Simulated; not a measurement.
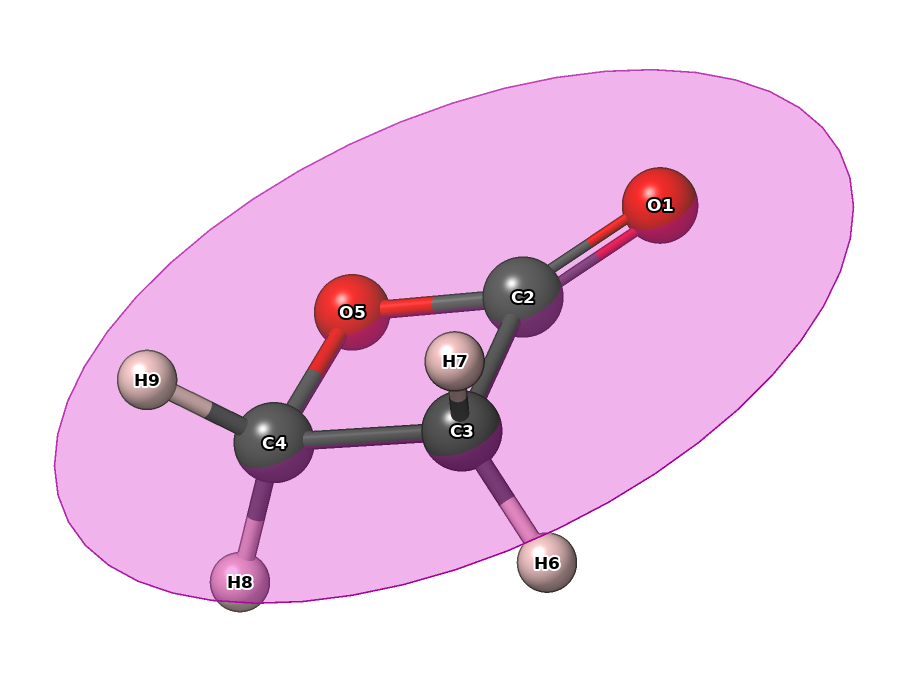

A disc through the centre of mass is drawn in. Depth is shown by fading: the farther an atom, the more it takes the colour of the background. The computed structure is the end point of a PBE0-D4/def2-TZVP optimisation.

> Is the plane of the disc a mirror plane of the structure?

Yes. The reflection leaves O1, C2, C3, C4, O5 in place and moves H6 ↔ H7; H8 ↔ H9. The point group is Cs.

Run time: a run of the PBE0-D4/def2-TZVP relaxation behind this (9 atoms in its input) needed 13 s on 4 threads of Arm Neoverse V1. The host was shared, so the time is rough. The program was a development build.
